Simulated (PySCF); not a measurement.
# Geometry relaxation of Si3H7SClO2 (part 1 of 2)

System: Si3H7SClO2.
Method: PBE0-D3(BJ)/def2-SVP geometry optimisation, gas phase (PySCF 2.14.0).

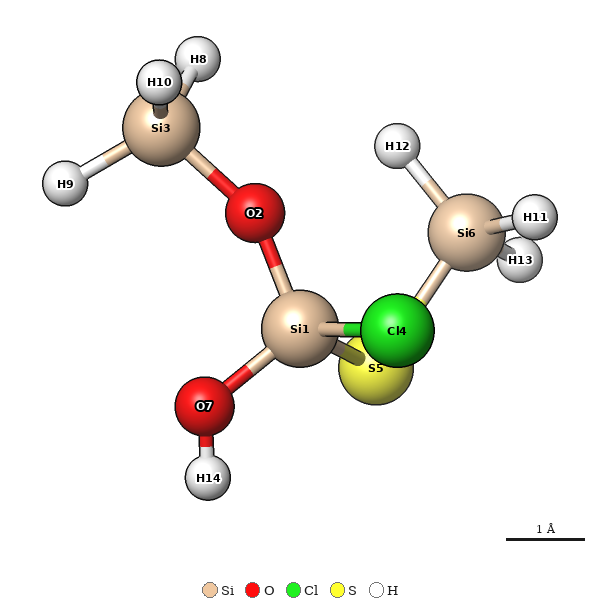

*The structure as given in the input (ball-and-stick view, seen at a tilt; atoms are numbered from 1 in the order of the input).*

Bond lengths as drawn: Cl–Si 2.03 Å, H–O 0.94 Å, H–Si 1.43 to 1.48 Å, O–Si 1.61 to 1.64 Å and S–Si 2.11 to 2.14 Å.

## Results in brief

```tsv
quantity	value
outcome	converged
total energy	−1880.295677 hartree
dipole moment	0.82 D
point group	C1
hardware	1 CPU thread, shared host
wall time	3.9 min
peak memory	0.8 GiB
```

## The input
```
{"job": {"xc": "PBE0", "basis": "def2-SVP", "d3": "d3bj", "grid": 2, "kind": "geom", "shake": 0.01}, "charge": 0, "multiplicity": 1}
Si     0.237631     1.044978     0.692360
O     -0.937412     0.169041     0.024011
Si    -2.354562    -0.663052     0.058535
Cl     0.362548     2.752652    -0.405700
S      2.045038    -0.034072     0.686037
Si     2.085318    -0.816545    -1.303273
O     -0.203284     1.406320     2.207281
H     -2.003255    -1.847825    -0.722180
H     -2.663205    -0.954120     1.476159
H     -3.317224     0.209924    -0.560951
H      2.051522     0.291858    -2.227750
H      0.948749    -1.702781    -1.468241
H      3.325865    -1.526155    -1.314592
H      0.415794     1.655169     2.872712
```

The first line tells a small driver script what to run in PySCF; the rest is the geometry in Å.

Launched with:
```bash
OMP_NUM_THREADS=1 python <driver script> task.json out
```

## The program's output
```
step   0  E = -1880.28427466  max force = 0.020861
step   1  E = -1880.29394749  max force = 0.006488
step   2  E = -1880.29432147  max force = 0.003184
step   3  E = -1880.29451049  max force = 0.000823
step   4  E = -1880.29477609  max force = 0.004847
step   5  E = -1880.29490674  max force = 0.004383
step   6  E = -1880.29504422  max force = 0.000976
step   7  E = -1880.29508147  max force = 0.000758
step   8  E = -1880.29528633  max force = 0.004522
step   9  E = -1880.29538111  max force = 0.004123
step  10  E = -1880.29554432  max force = 0.001368
step  11  E = -1880.29558675  max force = 0.000664
step  12  E = -1880.29560774  max force = 0.000880
step  13  E = -1880.29562545  max force = 0.000626
step  14  E = -1880.29564532  max force = 0.000748
step  15  E = -1880.29566489  max force = 0.000641
step  16  E = -1880.29567397  max force = 0.000461
step  17  E = -1880.29567706  max force = 0.000155
optimisation converged
```

## Trajectory as extended XYZ (Å, eV, eV/Å), 18 frames, from step=0 to step=17
```
14
Properties=species:S:1:pos:R:3:forces:R:3 step=0 energy=-51165.14122
Si    0.2376    1.0450    0.6924    0.0493  -0.1787  -0.2734
O    -0.9374    0.1690    0.0240    0.4544   0.3001  -0.1559
Si   -2.3546   -0.6631    0.0585    0.8189  -0.0993   0.4520
Cl    0.3625    2.7527   -0.4057    0.1615   0.4562  -0.3139
S     2.0450   -0.0341    0.6860    0.3751   0.0762   0.5479
Si    2.0853   -0.8165   -1.3033   -0.5687   0.4129   0.7972
O    -0.2033    1.4063    2.2073   -0.8287  -0.1687   0.0980
H    -2.0033   -1.8478   -0.7222   -0.3911  -0.6531  -0.2651
H    -2.6632   -0.9541    1.4762   -0.3015  -0.2031   0.1249
H    -3.3172    0.2099   -0.5609   -0.9776   0.3289  -0.4255
H     2.0515    0.2919   -2.2277   -0.0095   0.5995  -0.7535
H     0.9487   -1.7028   -1.4682   -0.5593  -0.5215  -0.2817
H     3.3259   -1.5262   -1.3146    1.0727  -0.6474  -0.2130
H     0.4158    1.6552    2.8727    0.7046   0.2981   0.6620
14
Properties=species:S:1:pos:R:3:forces:R:3 step=1 energy=-51165.40444
Si    0.2440    1.3803    1.2255    0.0440   0.3336   0.0036
O    -0.9316    0.5088    0.5210   -0.1341  -0.0914  -0.0475
Si   -2.3573   -0.3610    0.5452    0.0626  -0.0409   0.0241
Cl    0.4669    3.1122    0.1037   -0.0458  -0.2682   0.1754
S     2.0836    0.3210    1.2853   -0.0216  -0.0681  -0.0625
Si    2.0820   -0.4754   -0.7224   -0.0381   0.0209  -0.0022
O    -0.2093    1.7399    2.7625   -0.0254  -0.0130  -0.0161
H    -2.1694   -1.6187   -0.2392    0.0674   0.0761   0.0442
H    -2.7327   -0.6981    1.9506    0.0372   0.0255  -0.0370
H    -3.4399    0.4401   -0.0887    0.0110   0.0608   0.0049
H     2.0313    0.6186   -1.7297   -0.0343   0.0588  -0.0074
H     0.9445   -1.4105   -0.9435   -0.0183  -0.0195   0.0316
H     3.3670   -1.2053   -0.8327    0.1223  -0.0748  -0.0077
H     0.4450    2.0692    3.3872   -0.0270   0.0002  -0.1033
14
Properties=species:S:1:pos:R:3:forces:R:3 step=2 energy=-51165.41461
Si    0.2453    1.3841    1.2321    0.0492   0.1638  -0.0515
O    -0.9262    0.5163    0.5181   -0.0292  -0.0274  -0.0469
Si   -2.3453   -0.3545    0.5384    0.0242   0.0005   0.0002
Cl    0.4675    3.1099    0.1207   -0.0028  -0.0946   0.0757
S     2.0811    0.3140    1.2826   -0.0065  -0.0371   0.0009
Si    2.0703   -0.4902   -0.7215   -0.0083   0.0032  -0.0101
O    -0.2218    1.7413    2.7633   -0.0346  -0.0380   0.0144
H    -2.1351   -1.5952   -0.2592    0.0072  -0.0019   0.0035
H    -2.7078   -0.7055    1.9407   -0.0072  -0.0015   0.0038
H    -3.4263    0.4609   -0.0828   -0.0033   0.0083   0.0115
H     1.9709    0.6069   -1.7256   -0.0161   0.0039   0.0075
H     0.9461   -1.4497   -0.9115    0.0094  -0.0138   0.0079
H     3.3742   -1.1975   -0.8524    0.0042   0.0018  -0.0015
H     0.4310    2.0804    3.3820    0.0140   0.0328  -0.0155
14
Properties=species:S:1:pos:R:3:forces:R:3 step=3 energy=-51165.41976
Si    0.2534    1.3956    1.2369    0.0352   0.0036  -0.0343
O    -0.9121    0.5312    0.5075    0.0237   0.0192  -0.0415
Si   -2.3241   -0.3472    0.5216   -0.0121   0.0023   0.0073
Cl    0.4866    3.1223    0.1458    0.0201   0.0414  -0.0107
S     2.0824    0.3116    1.2844    0.0084  -0.0132   0.0304
Si    2.0444   -0.5096   -0.7120   -0.0079  -0.0043   0.0019
O    -0.2281    1.7440    2.7651   -0.0205  -0.0423   0.0340
H    -2.1038   -1.5689   -0.3002   -0.0169  -0.0205  -0.0116
H    -2.6741   -0.7272    1.9191   -0.0134  -0.0095   0.0095
H    -3.4131    0.4781   -0.0730   -0.0061  -0.0143   0.0056
H     1.8703    0.5787   -1.7166   -0.0056  -0.0156   0.0061
H     0.9510   -1.5123   -0.8568    0.0165  -0.0109  -0.0065
H     3.3704   -1.1722   -0.8769   -0.0327   0.0250  -0.0041
H     0.4207    2.0969    3.3801    0.0112   0.0389   0.0141
14
Properties=species:S:1:pos:R:3:forces:R:3 step=4 energy=-51165.42698
Si    0.2796    1.4277    1.2458   -0.0051  -0.2492   0.0288
O    -0.8707    0.5733    0.4764    0.0802   0.0799  -0.0259
Si   -2.2657   -0.3290    0.4739   -0.0670  -0.0032   0.0284
Cl    0.5406    3.1681    0.2068    0.0523   0.2261  -0.1254
S     2.0944    0.3176    1.2900    0.0256   0.0310   0.0553
Si    1.9710   -0.5586   -0.6792   -0.0042  -0.0028   0.0120
O    -0.2368    1.7474    2.7696    0.0112  -0.0412   0.0361
H    -2.0338   -1.5002   -0.4139   -0.0382  -0.0302  -0.0298
H    -2.5812   -0.7892    1.8554   -0.0095  -0.0157   0.0132
H    -3.3816    0.5103   -0.0480   -0.0032  -0.0339  -0.0090
H     1.6036    0.4858   -1.6789    0.0197  -0.0344  -0.0022
H     0.9736   -1.6664   -0.7074    0.0127  -0.0003  -0.0179
H     3.3364   -1.1009   -0.9472   -0.0666   0.0355  -0.0063
H     0.3946    2.1352    3.3819   -0.0079   0.0384   0.0427
14
Properties=species:S:1:pos:R:3:forces:R:3 step=5 energy=-51165.43054
Si    0.2932    1.4397    1.2465   -0.0257  -0.2254   0.0480
O    -0.8520    0.5916    0.4602    0.0678   0.0676  -0.0200
Si   -2.2414   -0.3220    0.4545   -0.0593  -0.0060   0.0340
Cl    0.5667    3.1935    0.2292    0.0428   0.1818  -0.1013
S     2.1054    0.3257    1.2926    0.0153   0.0358   0.0350
Si    1.9405   -0.5770   -0.6621   -0.0010  -0.0041   0.0050
O    -0.2390    1.7444    2.7690    0.0245  -0.0329   0.0175
H    -2.0169   -1.4690   -0.4672   -0.0268  -0.0155  -0.0226
H    -2.5343   -0.8213    1.8278   -0.0005  -0.0105   0.0068
H    -3.3725    0.5194   -0.0290    0.0000  -0.0226  -0.0104
H     1.5003    0.4405   -1.6590    0.0224  -0.0230  -0.0061
H     0.9850   -1.7213   -0.6434    0.0032   0.0043  -0.0111
H     3.3114   -1.0738   -0.9786   -0.0442   0.0209  -0.0039
H     0.3777    2.1510    3.3845   -0.0185   0.0295   0.0292
14
Properties=species:S:1:pos:R:3:forces:R:3 step=6 energy=-51165.43428
Si    0.3024    1.4428    1.2414   -0.0397  -0.0105   0.0502
O    -0.8430    0.6035    0.4443    0.0180   0.0041  -0.0298
Si   -2.2320   -0.3182    0.4488   -0.0067  -0.0074   0.0255
Cl    0.5871    3.2167    0.2386    0.0017  -0.0190   0.0081
S     2.1177    0.3365    1.2940   -0.0107   0.0130  -0.0227
Si    1.9305   -0.5850   -0.6515   -0.0069  -0.0129   0.0013
O    -0.2424    1.7333    2.7639    0.0330  -0.0178  -0.0131
H    -2.0366   -1.4422   -0.5101    0.0082   0.0151   0.0030
H    -2.4887   -0.8560    1.8157    0.0113   0.0033  -0.0070
H    -3.3805    0.5235    0.0119    0.0028   0.0103  -0.0005
H     1.4741    0.4128   -1.6585   -0.0003   0.0140  -0.0040
H     0.9875   -1.7386   -0.6129   -0.0086   0.0048   0.0042
H     3.2966   -1.0710   -0.9879    0.0223  -0.0086   0.0003
H     0.3512    2.1630    3.3872   -0.0244   0.0117  -0.0157
14
Properties=species:S:1:pos:R:3:forces:R:3 step=7 energy=-51165.43529
Si    0.3039    1.4440    1.2408   -0.0266   0.0303   0.0390
O    -0.8392    0.6090    0.4366    0.0080  -0.0107  -0.0336
Si   -2.2255   -0.3174    0.4469   -0.0019  -0.0015   0.0179
Cl    0.5930    3.2230    0.2454   -0.0027  -0.0367   0.0209
S     2.1193    0.3389    1.2924   -0.0068   0.0042  -0.0214
Si    1.9256   -0.5895   -0.6493   -0.0026  -0.0059  -0.0023
O    -0.2470    1.7289    2.7618    0.0236  -0.0201  -0.0113
H    -2.0393   -1.4255   -0.5316    0.0079   0.0113   0.0031
H    -2.4601   -0.8758    1.8092    0.0065   0.0013  -0.0046
H    -3.3821    0.5270    0.0373    0.0011   0.0094   0.0038
H     1.4695    0.4059   -1.6591    0.0002   0.0099  -0.0019
H     0.9801   -1.7409   -0.6038   -0.0071   0.0046   0.0028
H     3.2904   -1.0789   -0.9873    0.0174  -0.0093   0.0026
H     0.3355    2.1723    3.3857   -0.0170   0.0132  -0.0149
14
Properties=species:S:1:pos:R:3:forces:R:3 step=8 energy=-51165.44087
Si    0.3082    1.4519    1.2337    0.0529   0.2325  -0.0456
O    -0.8211    0.6508    0.3797   -0.0301  -0.0936  -0.0640
Si   -2.1817   -0.3152    0.4438    0.0176   0.0400  -0.0258
Cl    0.6309    3.2651    0.3003   -0.0268  -0.1030   0.0680
S     2.1209    0.3483    1.2788    0.0113  -0.0479  -0.0036
Si    1.9024   -0.6157   -0.6437    0.0225   0.0319  -0.0053
O    -0.2865    1.6958    2.7427   -0.0299  -0.0360   0.0362
H    -2.0872   -1.2923   -0.6755    0.0004  -0.0120  -0.0010
H    -2.2334   -1.0310    1.7491   -0.0182  -0.0138   0.0096
H    -3.3918    0.5353    0.2674   -0.0074  -0.0048   0.0258
H     1.5020    0.3760   -1.6820   -0.0033  -0.0125   0.0080
H     0.9072   -1.7234   -0.5783    0.0030  -0.0021  -0.0091
H     3.2521   -1.1669   -0.9547   -0.0189  -0.0056   0.0123
H     0.2021    2.2424    3.3637    0.0268   0.0271  -0.0056
14
Properties=species:S:1:pos:R:3:forces:R:3 step=9 energy=-51165.44345
Si    0.3108    1.4630    1.2307    0.0553   0.2120  -0.0580
O    -0.8104    0.6776    0.3491   -0.0183  -0.0912  -0.0556
Si   -2.1511   -0.3155    0.4376    0.0068   0.0456  -0.0280
Cl    0.6520    3.2906    0.3368   -0.0273  -0.0774   0.0509
S     2.1170    0.3493    1.2745    0.0092  -0.0487   0.0069
Si    1.8830   -0.6298   -0.6385    0.0269   0.0342  -0.0020
O    -0.3044    1.6849    2.7345   -0.0346  -0.0380   0.0513
H    -2.1138   -1.2144   -0.7480   -0.0043  -0.0142  -0.0045
H    -2.1062   -1.1164    1.6929   -0.0158  -0.0165   0.0111
H    -3.3824    0.5220    0.3983   -0.0063  -0.0108   0.0244
H     1.5056    0.3580   -1.6891   -0.0013  -0.0171   0.0067
H     0.8662   -1.7173   -0.5640    0.0034  -0.0039  -0.0104
H     3.2231   -1.2115   -0.9370   -0.0254  -0.0018   0.0102
H     0.1346    2.2805    3.3471    0.0316   0.0278  -0.0029
```

Hardware: one thread of Arm Neoverse V2. The machine was shared with other jobs.
